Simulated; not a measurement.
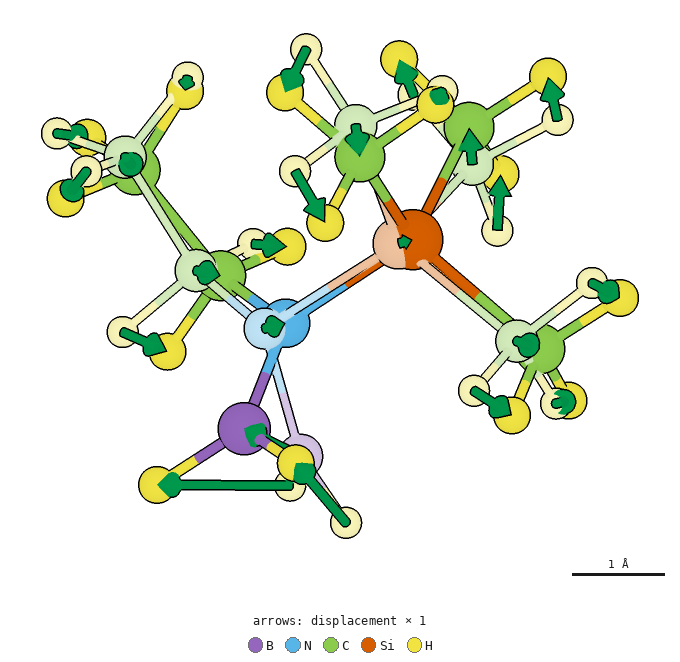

A relaxation of C$_{5}$H$_{16}$BNSi (coarse preliminary run). The starting structure is drawn faded, the final one solid; green arrows show the displacements, at their true length. The two geometries are superimposed by the best rigid fit.

The picture is a ball-and-stick view, seen at a tilt.

The start comes from a force field.

Theory: RKS PBE-D4/def2-SVP. Set-up: force threshold 0.03 eV/Å; at most 200 steps.

Q: Which element moves most?

A: Hydrogen: up to 2.12 Å, against 1.10 Å for boron.

Q: Describe the change and its energy.

A: An H atom moves most after the best rigid fit: 2.12 Å. Largest moves by element: H 2.12 Å, B 1.10 Å, C 0.58 Å, N 0.32 Å, Si 0.16 Å. Some distances before and after: B–N 1.516 → 1.405 Å, C–H 1.010 → 1.109 Å, B–H 1.165 → 1.221 Å, C–C 1.583 → 1.530 Å. Bond angles that change, for instance: B–N–C 108.8° → 120.6°, B–N–Si 110.0° → 119.0°, C–C–H 103.4° → 110.8°. Over 18 accepted moves (19 points after the start) the energy falls by 1.410 eV. Largest force component: 6.6 eV/Å at the start, 0.01 eV/Å at the end. The line search rejected the trial step at point 18 of the run, counted from 0. The run took about 22 s of wall time on a shared GPU.

Hardware used: one NVIDIA H100 GPU, with 4 threads of AMD EPYC 7R13. The host and GPU were shared with other jobs. The program was a development build.
